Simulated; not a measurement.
```sh
dft run in.yaml --threads 2 --pin off --events-out ev --progress --plain --max-ram 4352MiB
```

```yaml
crystal:
  periodic: [false, false, false]
  atoms:
    - {symbol: C, position_ang: [-1.584719, -1.471312, -0.193459]}
    - {symbol: B, position_ang: [0.980751, 0.854011, 0.204572]}
    - {symbol: Si, position_ang: [-0.310600, -0.573404, 0.363942]}
    - {symbol: H, position_ang: [-2.395413, -2.138358, -0.420277]}
    - {symbol: H, position_ang: [0.250388, 0.832696, -0.836046]}
    - {symbol: H, position_ang: [0.732100, 1.787707, 0.904540]}
    - {symbol: H, position_ang: [2.085503, 0.462288, -0.017986]}
basis:
  gaussian: {orbitals: def2-TZVPP}
magnetization: {spin_polarized: true, initial_magnetization: 1}
hamiltonian: {xc: pbe, dispersion: d4}
```

What structure does this define?

It has 7 atoms: 1 carbon, 4 hydrogen, 1 boron and 1 silicon (CH4BSi). The point group is Cs. It is an open-shell species. Coordination, clear cases only: 1 Si bent.

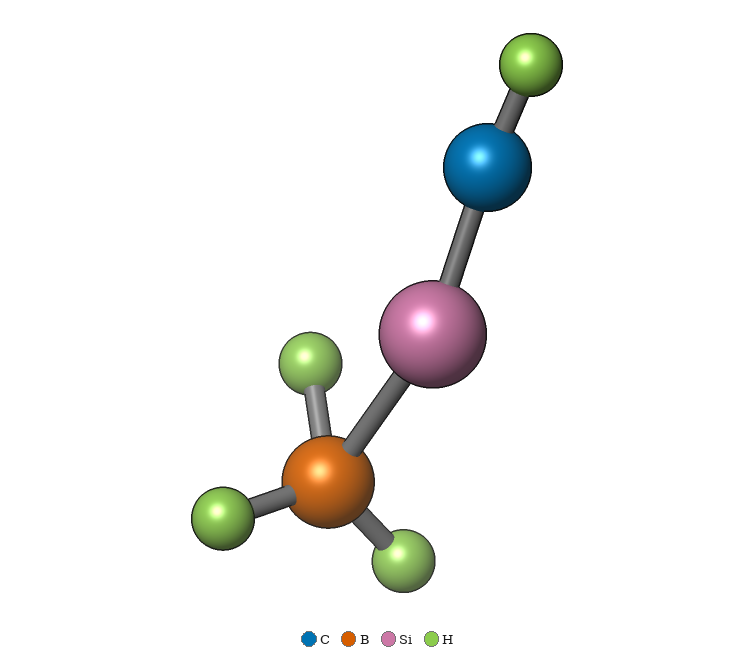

Timing: the PBE-D4/def2-TZVPP run behind this (7 atoms in its input) took 4.6 s (wall time) on 2 threads of Arm Neoverse V2. The host was shared, so the time is rough. The program was a development build.
